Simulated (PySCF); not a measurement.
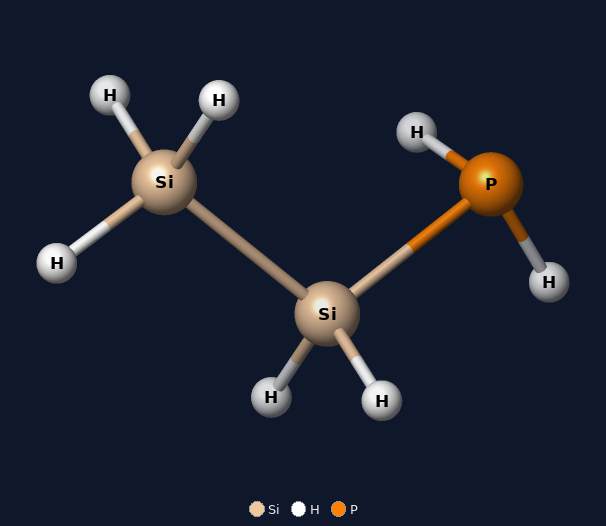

The computed structure is the end point of a PBE0-D4/def2-TZVP optimisation. No frequency run is at hand to confirm it as a minimum. Level of theory: CCSD(T)/CBS estimate, frozen core: MP2 correlation extrapolated from def2-TZVPP and def2-QZVPP, CCSD(T) minus MP2 from the smaller set (PySCF 2.14.0).

What does the calculation give?

The species is H₇PSi₂.
- T1 diagnostic: 0.014
